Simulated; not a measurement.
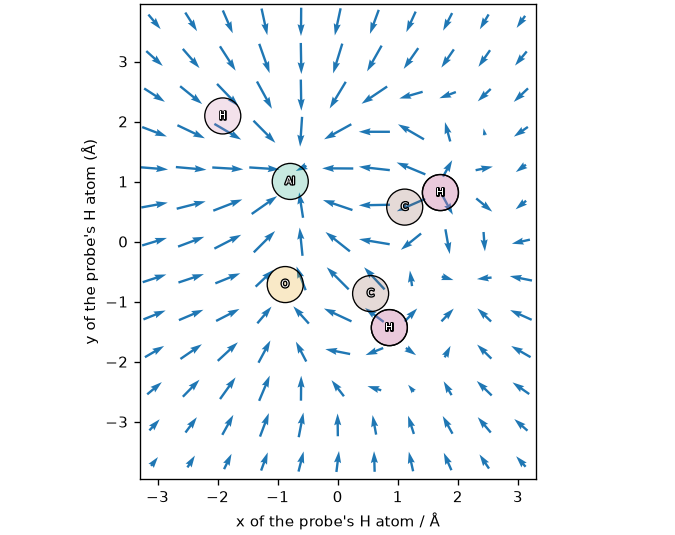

C₂H₅AlO (SMILES C1[CH2][AlH][O]1) with the probe H. 
- The probe is moved over a plane parallel to the molecule's main plane, 2.99 Å above it.
- The first coordinate is: x of the probe's H atom; the second: y of the probe's H atom.
- Nothing is relaxed (molecule and probe rigid).
- The grid has 11 × 13 points.
- Points are written as (first, second).
- The calculation used an electronic-structure code, UKS BHLYP-D4/def2-SVP.

Drawn: arrows along the force (downhill), their lengths compressed, labelled circles for the molecule's atoms, projected on the plane.

Question: The arrows alone are given. Where are the wells?

Answer: The arrows converge at about (−0.67 Å, 1.18 Å); about (2.10 Å, −0.67 Å) (0.80 kcal/mol up) (read from the interpolated surface).

The energy map of the same scan:

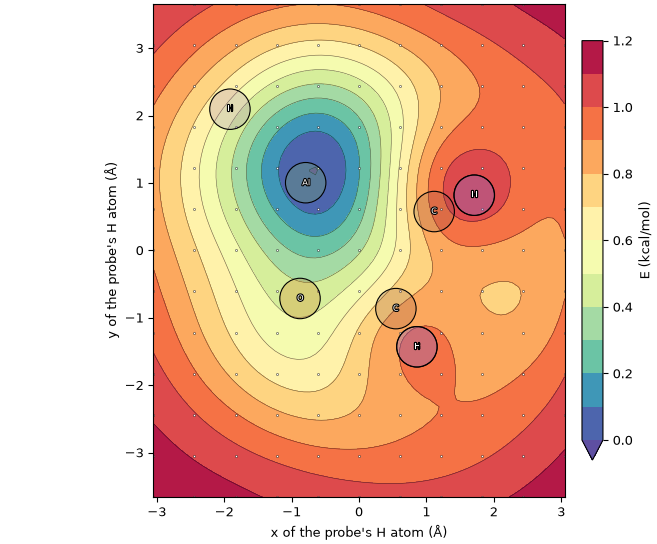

Energies are in kcal/mol, from the lowest grid point; between grid points the surface is interpolated.

Timing: the run behind this (10 atoms in its input) took 15 min of wall time on one thread of Intel Xeon. Command: `dft run input.yaml --threads 1 --pin off --max-ram 2560MiB --backend cpu --events-out ev --progress --plain --runs-dir out`. The host was shared, and the program was a development build.
